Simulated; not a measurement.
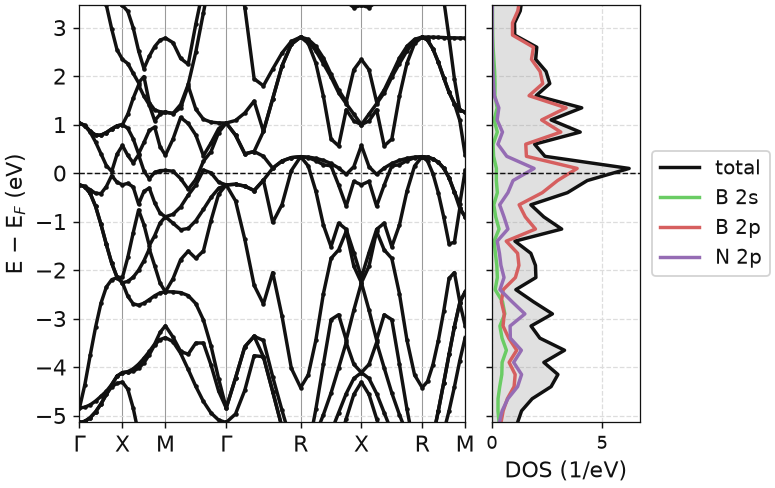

(Drawn from a calculation with the program.)

Band structure and density of states. Energies are counted from the Fermi level. The path runs straight from each named point to the next. The partial curves are projected on Löwdin-orthogonalised atomic shells.

Q: What lattice type does the k path imply?

A: A simple cubic lattice: the path Γ–X–M–Γ–R–X–R–M runs through the special points of its Brillouin zone.

This input was run:

```
crystal:
  lattice:
    - [4.0559, 0.0, 0.0]
    - [0.0, 4.0559, 0.0]
    - [0.0, 0.0, 4.0559]
  atoms:
    - { symbol: Mg, position: [0.0, 0.5, 0.5] }
    - { symbol: Mg, position: [0.5, 0.0, 0.5] }
    - { symbol: Mg, position: [0.5, 0.5, 0.0] }
    - { symbol: "N", position: [0.5, 0.5, 0.5] }
    - { symbol: B, position: [0.5, 0.0, 0.0] }
    - { symbol: B, position: [0.0, 0.5, 0.0] }
    - { symbol: B, position: [0.0, 0.0, 0.5] }
  symmetry: { tolerance: 0.0003 }
kpoints:
  mp_grid: { grid: [8, 8, 8], shift: [0, 0, 0] }
  band_path:
    path:
      - [0.0, 0.0, 0.0]
      - [0.0, 0.5, 0.0]
      - [0.5, 0.5, 0.0]
      - [0.0, 0.0, 0.0]
      - [0.5, 0.5, 0.5]
      - [0.0, 0.5, 0.0]
      - [0.5, 0.5, 0.5]
      - [0.5, 0.5, 0.0]
    npoints: 8
magnetization:
  spin_polarized: false
scf:
  occupations: { method: fermi_dirac }
  lower_state_search: "off"
  max_iter: 200
hamiltonian:
  pseudopotentials: { kind: paw }
  xc: r2scan
basis:
  ecutwfc: 500
  fft_grid_basis: typed
output:
  forces: true
  stress: true
  eigenvalues: true
  bader: true
  populations: true
  elf: true
  write_potential: true
  volumetric_format: npy
  dos:
    e_range: [-12, 8]
    de: 0.05
    projected: { site_lists: { B: [B], Mg: [Mg], "N": ["N"] } }
checkpoint:
  read: saved_state
```

Q: Does this material conduct, going by its bands?

A: A metal: 3 bands cross the Fermi level along this path.

Q: Which levels at R lie nearest to the Fermi level?

A: At R the nearest levels lie 4.42 eV below and 0.34 eV above the Fermi level.

Q: Where is the tallest peak in the window, and which states make it?

A: The tallest peak in the window is at 0.1 eV; by projected weight it is B 2p (65 %) and N 2p (30 %).

Q: What is the density of states at the Fermi level?

A: The density of states at the Fermi level is about 5.3 per eV and cell (mean within 0.25 eV), or 0.75 per atom.

The structure was built from a prototype or by substitution, so it need not be a known phase. The cell is at 65 GPa in this functional.

Timing: the run behind this (7 atoms in its input) took 41 s of wall time on one thread (processor not recorded). The program was a development build.
